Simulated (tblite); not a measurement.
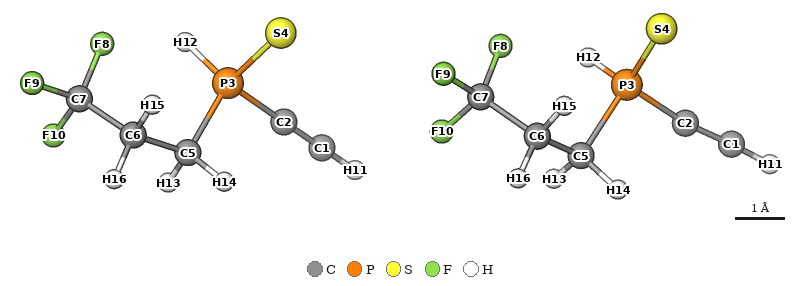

Two geometries of C₅H₆F₃PS, drawn at one scale. One is the start of a relaxation, the other its converged end. The picture is a ball-and-stick view, seen at a tilt.

Method: GFN2-xTB geometry optimisation, gas phase (tblite 0.8.0). 

Which geometry has the lower energy?

Answer. The right one is the relaxed one. The energy falls by 38.4 kJ/mol in 98 geometry steps. H12 moves most after the best rigid fit: 0.50 Å. By element the largest moves are H 0.50 Å, F 0.42 Å, S 0.41 Å, C 0.29 Å, P 0.11 Å. Among the contacts that change: C2–P3 1.821 → 1.767 Å, P3–C5 1.822 → 1.856 Å, P3–H12 1.415 → 1.393 Å, C1–C2 1.213 → 1.203 Å. Among the angles between lasting bonds that change: C2–P3–H12 109.8° → 99.5°, C2–P3–S4 106.2° → 114.9°, C1–C2–P3 178.9° → 170.7°. Groups turn about P3–C5 by about 25°. The run took 2.7 s on 1 thread of Intel(R) Xeon(R) Processor @ 2.50GHz, on a shared host.
